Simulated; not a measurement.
## Al$_{3}$O$_{2}$: single-point calculation

The run: single-point calculation of Al$_{3}$O$_{2}$ (P321, 5 atoms in the cell). Method and program: DFT PBE, scalar-relativistic, plane waves, PAW, spin-polarised.

The structure was made by swapping elements on the sites of another compound; it need not be a known phase. It belongs to a series of runs on one base structure; here: anti-La2O3 type (P321, No. 150). Figures and captions count atoms from 1; the log counts them from 0 in places.

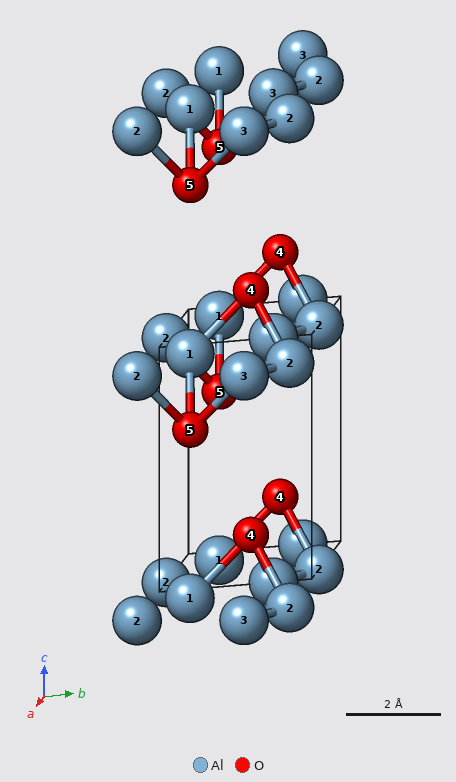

Figure 1. The input geometry (ball-and-stick view of the cell of the calculation, repeated 2 × 1 × 2, seen at an oblique angle; atoms are numbered from 1 in the order of the input). Near neighbours in the crystal (not all of them lie inside the picture): Al has 2 Al at 1.51 Å and 2 O at 1.90 Å; O has 3 Al at 1.90 Å.

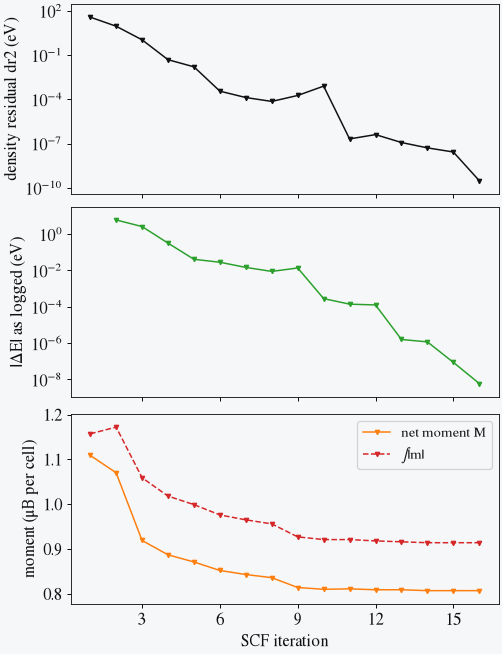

Figure 2. Convergence of the self-consistent field: density residual dr2, size of the energy change and magnetic moment against the SCF iteration. The residual falls unevenly and jumps up by a factor of two or more 2 times on the way down. The net moment goes from 1.1 to 0.8 μB per cell.

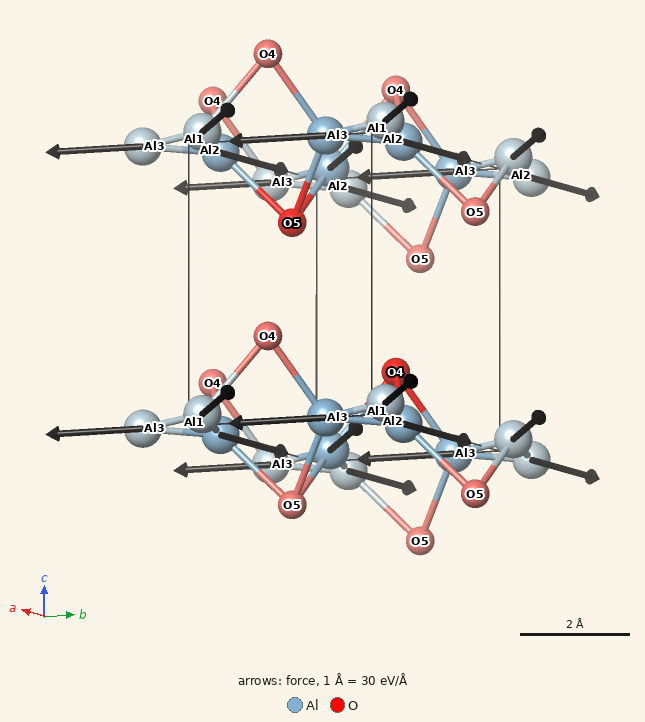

Figure 3. Forces on the atoms as black arrows (ball-and-stick view of the cell of the calculation, seen at an oblique angle; neighbours outside the cell are drawn fainter; atoms are numbered from 1 in the order of the input); the smallest are left out. The largest act on all 3 Al atoms (55.66 eV/Å). The geometry is not a stationary point of this energy.

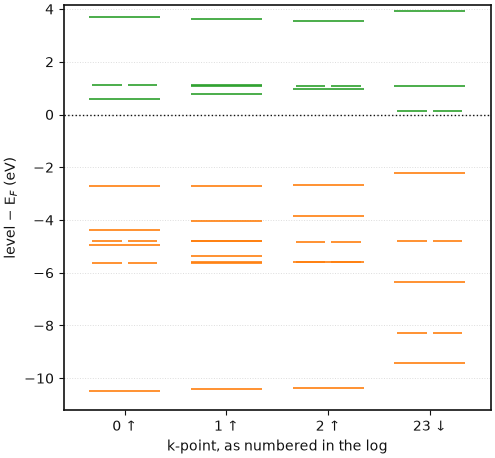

Figure 4. Kohn–Sham levels near the Fermi level (dotted) at the few k-points that the log prints; levels within 0.02 eV of each other stand side by side. The system is metallic on the full mesh.

The input that produced these results follows, with the program's output.

## Input file
```yaml
crystal:
  lattice:
    - [3.4760469572, 0.0, 0.0]
    - [-1.7380234786, 3.0103449697, 0.0]
    - [0.0, 0.0, 5.4130806605]
  atoms:
    - { symbol: Al, position: [0.25, 0.25, 0.0] }
    - { symbol: Al, position: [0.75, 0.0, 0.0] }
    - { symbol: Al, position: [0.0, 0.75, 0.0] }
    - { symbol: O, position: [0.3333333333, 0.6666666667, 0.25], spin: 1.0 }
    - { symbol: O, position: [0.6666666667, 0.3333333333, 0.75], spin: 1.0 }
basis:
  ecutwfc: 420
kpoints:
  mp_grid: { grid: [6, 6, 4] }
hamiltonian:
  xc: pbe
scf:
  occupations: { method: gaussian, width: 0.1 }
  lower_state_search: "off"
output:
  forces: true
  stress: true
  eigenvalues: true
  populations: true
magnetization:
  spin_polarized: true
```

Run as:
```bash
dft run input.yaml --threads 1 --pin off --max-ram 2560MiB --backend cpu --events-out ev --progress --plain --runs-dir out
```

## What the program printed
```
Engine: dft, x86_64-unknown-linux-gnu
Pseudopotentials: kind: paw
Pseudopotential: Al, paw, valence charge 3, recommended cutoff 420 eV (normal), Al.paw
Pseudopotential: O, paw, valence charge 6, recommended cutoff 420 eV (normal), O.paw
Functional definition: PBE
  parameter kappa = 0.804
  parameter beta = 0.06672455060314922
  exchange = pbe_x(kappa = kappa, mu = beta*pi^2/3)
  correlation = pbe_c(beta = beta)
Crystal: 5 atoms, lattice volume = 56.643 Å³
Basis set: ecut = 420 eV, 1093 PW (Γ), exchange–correlation on 48×48×80 points (8 copies of the dense FFT grid, shifted against one another)
Bands: 17, of which v1, the nominal top of the filled ones, is band 11 counted from 1 (10 counted from 0)
Symmetry: 6 space group operations
Space group: P321 (ITA 150), of the structure as read, at distance tolerance 3.8e-5 Å
Magnetic group: BNS 150.25 (UNI 1255), of the structure as read, at distance tolerance 3.8e-5 Å
k-points: 24 of 144 (time reversal used)
Non-local potential: Al, projectors of the file, l = 0: 2, l = 1: 2, l = 2: 1
Non-local potential: O, projectors of the file, l = 0: 2, l = 1: 2, l = 2: 1
PAW form: soft (Blöchl's): semilocal exchange-correlation on the pseudo side does not see the compensation charge
PAW one-centre angular grid: Al, 110 points (default); XC on 64 Gauss nodes
PAW one-centre angular grid: O, 110 points (default); XC on 64 Gauss nodes
Initial density: superposition of atomic densities (chi_scale 0.1, normalization cell, long waves kept (reshape's long-wave potential 0.37 eV rms))
Starting moments: Σ|m| = 2 μB on 2 of 5 sites
Initial wavefunctions: pseudopotential atomic-orbital guess
Functional: x = pbe(κ = 0.804, μ = 0.2195149727645171), c = pbe(β = 0.06672455060314922)
SCF iter   1: F=—  HF=-2717.733385 eV  |F-HF|=—  |Δ(HF+E_count)|=         —  Δρ=1.12e-1 (↑1.12e-1 ↓8.09e-2)  dr2=3.70e1  dr2_m=3.53e-1  M=1.109 μB ∫|m|=1.157 μB  β_m=0.30  ethr=3.10e-3  ⟨swp⟩=10.7  Hψ=7856  notcnv=0
preconditioner: auto → none  [metal: Δε(μ)=0.004 eV  Ē_g=12.600 eV  σ=0.100 eV  W_gap=0.02  n_scr=8 (ndim 8)  ℏωp=22.6 eV  f_vac=0.000  D(μ)=5.06/eV (n_scr^D=54)  sad-step TF]
SCF iter   2: F=—  HF=-2711.788352 eV  |F-HF|=—  |Δ(HF+E_count)|=    5.95e0  Δρ=4.71e-2 (↑4.71e-2 ↓4.51e-2)  dr2=8.93e0  dr2_m=2.16e-1  M=1.070 μB ∫|m|=1.172 μB  β_m=0.30  ethr=3.10e-3  ⟨swp⟩=4.6  Hψ=2538  notcnv=0  defer=81
SCF iter   3: F=—  HF=-2709.210770 eV  |F-HF|=—  |Δ(HF+E_count)|=    2.58e0  Δρ=3.41e-2 (↑1.74e-2 ↓3.41e-2)  dr2=1.07e0  dr2_m=2.20e-1  M=0.919 μB ∫|m|=1.059 μB  β_m=0.30  ethr=3.10e-3  ⟨swp⟩=4.5  Hψ=2489  notcnv=0  defer=87
SCF iter   4: F=—  HF=-2708.894403 eV  |F-HF|=—  |Δ(HF+E_count)|=   3.16e-1  Δρ=2.01e-2 (↑2.01e-2 ↓1.59e-2)  dr2=4.81e-2  dr2_m=1.54e-1  M=0.887 μB ∫|m|=1.018 μB  β_m=0.30  ethr=3.10e-3  ⟨swp⟩=3.7  Hψ=1970  notcnv=0  defer=92
SCF iter   5: F=—  HF=-2708.935226 eV  |F-HF|=—  |Δ(HF+E_count)|=   4.08e-2  Δρ=1.39e-2 (↑1.38e-2 ↓1.39e-2)  dr2=1.58e-2  dr2_m=9.48e-2  M=0.871 μB ∫|m|=0.999 μB  β_m=0.30  ethr=2.29e-4  ⟨swp⟩=2.8  Hψ=1383  notcnv=0  defer=89
SCF iter   6: F=—  HF=-2708.963347 eV  |F-HF|=—  |Δ(HF+E_count)|=   2.81e-2  Δρ=1.07e-2 (↑1.07e-2 ↓1.06e-2)  dr2=3.54e-4  dr2_m=5.87e-2  M=0.852 μB ∫|m|=0.976 μB  β_m=0.30  ethr=7.52e-5  ⟨swp⟩=2.8  Hψ=1339  notcnv=0  defer=88
SCF iter   7: F=—  HF=-2708.977955 eV  |F-HF|=—  |Δ(HF+E_count)|=   1.46e-2  Δρ=8.36e-3 (↑8.36e-3 ↓8.34e-3)  dr2=1.31e-4  dr2_m=3.62e-2  M=0.843 μB ∫|m|=0.965 μB  β_m=0.30  ethr=1.69e-6  ⟨swp⟩=3.5  Hψ=1627  notcnv=0  defer=88
Mixer restart at iter 7: flushing history
spin-set hold released at iteration 7 (site moments contracting): the magnetisation degrees of freedom join the quasi-Newton model from the next iteration; the mixer history was flushed
SCF iter   8: F=—  HF=-2708.986751 eV  |F-HF|=—  |Δ(HF+E_count)|=   8.80e-3  Δρ=6.58e-3 (↑6.58e-3 ↓6.54e-3)  dr2=7.13e-5  dr2_m=2.23e-2  M=0.836 μB ∫|m|=0.956 μB  β_m=0.59  ethr=6.24e-7  ⟨swp⟩=3.4  Hψ=1615  notcnv=0  defer=88
SCF iter   9: F=—  HF=-2709.000366 eV  |F-HF|=—  |Δ(HF+E_count)|=   1.36e-2  Δρ=9.91e-4 (↑5.66e-4 ↓9.91e-4)  dr2=1.81e-4  dr2_m=3.08e-4  M=0.814 μB ∫|m|=0.927 μB  β_m=0.67  ethr=3.39e-7  ⟨swp⟩=4.4  Hψ=2194  notcnv=0  defer=88
SCF iter  10: F=—  HF=-2709.000648 eV  |F-HF|=—  |Δ(HF+E_count)|=   2.82e-4  Δρ=6.25e-4 (↑6.25e-4 ↓4.72e-4)  dr2=7.76e-4  dr2_m=1.65e-5  M=0.810 μB ∫|m|=0.921 μB  β_m=0.48  ethr=3.39e-7  ⟨swp⟩=3.6  Hψ=1686  notcnv=0  defer=89
SCF iter  11: F=—  HF=-2709.000509 eV  |F-HF|=—  |Δ(HF+E_count)|=   1.39e-4  Δρ=1.49e-4 (↑1.49e-4 ↓1.49e-4)  dr2=2.05e-7  dr2_m=1.15e-5  M=0.811 μB ∫|m|=0.921 μB  β_m=0.74  ethr=3.39e-7  ⟨swp⟩=3.1  Hψ=1465  notcnv=0  defer=89
SCF iter  12: F=—  HF=-2709.000383 eV  |F-HF|=—  |Δ(HF+E_count)|=   1.26e-4  Δρ=4.27e-5 (↑4.27e-5 ↓3.78e-5)  dr2=4.02e-7  dr2_m=7.35e-7  M=0.809 μB ∫|m|=0.918 μB  β_m=0.80  ethr=9.76e-10  ⟨swp⟩=4.7  Hψ=2157  notcnv=0  defer=89
SCF iter  13: F=—  HF=-2709.000384 eV  |F-HF|=—  |Δ(HF+E_count)|=   1.59e-6  Δρ=2.67e-5 (↑2.67e-5 ↓2.51e-5)  dr2=1.17e-7  dr2_m=3.23e-7  M=0.809 μB ∫|m|=0.916 μB  β_m=0.90  ethr=9.76e-10  ⟨swp⟩=3.4  Hψ=1640  notcnv=0  defer=89
iter 14 did not close the SCF: its close was put off for a magnetic moment that had not settled (scf_convergence_deferred on its scf_iter line)
SCF iter  14: F=-2709.000386 eV  HF=-2709.000386 eV  |F-HF|=3.83e-10  |Δ(HF+E_count)|=   1.17e-6  Δρ=9.04e-6 (↑6.07e-6 ↓9.04e-6)  dr2=5.07e-8  dr2_m=2.40e-8  M=0.807 μB ∫|m|=0.914 μB  β_m=0.90  ethr=4.76e-10  ⟨swp⟩=15.7  Hψ=6729  notcnv=0
iter 15 did not close the SCF: its close was put off for a magnetic moment that had not settled (scf_convergence_deferred on its scf_iter line)
SCF iter  15: F=-2709.000386 eV  HF=-2709.000386 eV  |F-HF|=1.91e-8  |Δ(HF+E_count)|=   8.78e-8  Δρ=3.55e-6 (↑3.55e-6 ↓2.19e-6)  dr2=2.66e-8  dr2_m=1.68e-9  M=0.807 μB ∫|m|=0.914 μB  β_m=0.75  ethr=2.41e-10  ⟨swp⟩=2.8  Hψ=3227  notcnv=0
SCF iter  16: F=-2709.000386 eV  HF=-2709.000386 eV  |F-HF|=2.00e-11  |Δ(HF+E_count)|=   6.02e-9  Δρ=7.61e-7 (↑7.61e-7 ↓6.80e-7)  dr2=3.03e-10  dr2_m=1.86e-10  M=0.807 μB ∫|m|=0.914 μB  ethr=1.27e-10  ⟨swp⟩=2.6  Hψ=2903  notcnv=0
SCF 1 converged in 16 iterations: F = -2709.000386 eV  dr2 = 3.03e-10
  greatest PAW one-centre occupation: 0.886 electrons in one spin orbital (limit 2), on the O atom at site 4 (counted from 0), in its partial waves of l = 0
SCF converged after 16 iterations
Magnetization: 0.8069 μB (10.9035 up, 10.0965 down)
Absolute magnetization: 0.9221 μB (∫|ρ↑−ρ↓|, with the PAW one-centre terms)
Spin contamination: 0.0211 ħ² per cell (⟨S²⟩ above its minimum at these occupations)
Per-site moments (μB) at R_I (Å): [(0.009049592295015015, 0.6208836499988512), (0.009049592295015, 0.6208836499988512), (0.009049592295014999, 0.6208836499988512), (0.19975172852274628, 0.7819492228359403), (0.19975172852274622, 0.7819492228359403)]
Free energy (F): -2709.000386 eV
Harris-Foulkes:  -2709.000386 eV  (|F-HF|=2.00e-11)
Internal energy: -2708.989460 eV  (E = F + TS)
E sigma→0 (E₀):  -2708.994923 eV
Entropy (-TS):   -0.010926 eV (-2.185 meV/atom)
Fermi energy:    7.699042 eV
--- Per-component energies (eV) ---
  E_band       = -7.407931
  E_kinetic    = 463.689135
  E_local      = -996.986509  (includes V_loc(G=0)·N_el)
  E_nonlocal   = 156.133243
  E_hartree    = 376.123973
  E_xc         = -280.157748
  E_vxc        = -291.062892  (∫ρ·V_xc dr)
  E_paw        = -1729.250461  (= ΣΔE_a)
  E_vpaw       = -91.433272  (= ΣTr[D̂ρ^β])
  E_aug_tail   = 0.004685  (compensation charges beyond the density's cutoff)
  E_ewald      = -698.545777
  E_smearing   = -0.010926  (= −TS)
  E_closure    = -0.000000  (closes the sum)
  Σ components = -2709.000386   (vs F -2709.000386, Δ=0.00e0)
--- Forces (eV/Å), atoms counted from 1 ---
  atom   1  Al    27.82832298    48.20006928     0.00000000
  atom   2  Al   -55.65664595    -0.00000000    -0.00000000
  atom   3  Al    27.82832298   -48.20006928     0.00000000
  atom   4  O      0.00000000     0.00000000     0.17531681
  atom   5  O      0.00000000     0.00000000    -0.17531681
  max |Σ_I F_I| component: 7.04e-15 eV/Å
--- Stress (GPa, compression-positive) ---
      281.155139      -0.000000       0.000000
       -0.000000     281.155139       0.000000
        0.000000       0.000000       1.619897
  P = ⅓ Tr σ = 187.9767 GPa (1879.767 kbar)
--- Band table (eV; the first three rows and the last of 48) ---
  k-point 0 ↑: bands = ["-13.3268", "-12.2508", "-2.7835", "2.0777", "2.0777", "2.7454", "2.9168", "2.9168", "3.3012", "4.9948", "8.3010", "8.8165", "8.8165", "11.3897", "13.5182", "15.0406", "15.0406"]
  k-point 1 ↑: bands = ["-13.2981", "-12.2900", "-2.7258", "2.0830", "2.1031", "2.3444", "2.8843", "2.9155", "3.6487", "5.0040", "8.4843", "8.7841", "8.8302", "11.3074", "13.7764", "14.9781", "15.0706"]
  k-point 2 ↑: bands = ["-13.2671", "-12.3315", "-2.6662", "2.0873", "2.1087", "2.1087", "2.8826", "2.8826", "3.8518", "5.0117", "8.6821", "8.7977", "8.7977", "11.2316", "14.3408", "15.0071", "15.0071"]
  k-point 23 ↓: bands = ["-12.0438", "-12.0438", "-1.7211", "-0.6032", "-0.6032", "1.3606", "2.8869", "2.8869", "5.4803", "7.8488", "7.8488", "8.7749", "11.6138", "13.1385", "13.1385", "17.9365", "18.0001"]
--- Löwdin populations: 5 sites ---
  site symbol       q [e]    m [muB]
     0     Al      2.3513     0.1092
     1     Al      2.3513     0.1092
     2     Al      2.3513     0.1092
     3      O      6.6382     0.2295
     4      O      6.6382     0.2295
  spilling = 0.031892 (of n_electrons = 21.000000)
```

## File populations.tsv
```
# site	symbol	l	j	q_up	q_dn
# orbitals = lowdin
# n_electrons = 21.000000
# spilling = 0.031892
0	Al	0_3S	-	0.257890	0.248461
0	Al	1_3P	-	0.972346	0.872565
1	Al	0_3S	-	0.257890	0.248461
1	Al	1_3P	-	0.972346	0.872565
2	Al	0_3S	-	0.257890	0.248461
2	Al	1_3P	-	0.972346	0.872565
3	O	0_2S	-	0.906984	0.902107
3	O	1_2P	-	2.526875	2.302277
4	O	0_2S	-	0.906984	0.902107
4	O	1_2P	-	2.526875	2.302277
```

## Summary

```csv
quantity,value
outcome,converged
space group (tolerance 0.01 Å),P321 (150)
electrons treated,21
free energy,−2709.0004 eV
Fermi energy,7.699 eV
gap on the k-point mesh,none (metallic)
net moment of the cell,0.81 μB
integrated absolute moment,0.92 μB
pressure,187.98 GPa
largest force (length of the vector),55.657 eV/Å
hardware,"1 thread of Intel Xeon (Granite Rapids), 192 GiB of memory available, shared host"
wall time,5.5 s
peak memory,0.38 GiB
```
